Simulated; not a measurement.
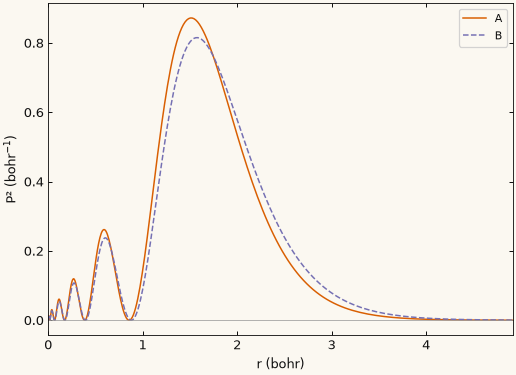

Two nuclei with the same 86 electrons, [Rn], were computed: Fr⁺; Ra²⁺. The calculation used the in-house radial solver at this level: scalar-relativistic Kohn-Sham, LDA (Slater exchange, VWN5 correlation), spin-polarised, spherical densities, finite nucleus.

The plot shows P² of the 6s down orbital in both runs (large components where relativistic).

Question: Which curve belongs to which run?

Answer: A is Ra²⁺ (⟨r⟩ = 1.67 bohr, eigenvalue −47.5 eV); B is Fr⁺ (⟨r⟩ = 1.76 bohr, eigenvalue −34.0 eV). The larger nuclear charge pulls the orbital in.

Of two timed runs behind this, the shorter needed 11 s of wall time and the longer 12 s, on one thread (processor not recorded).
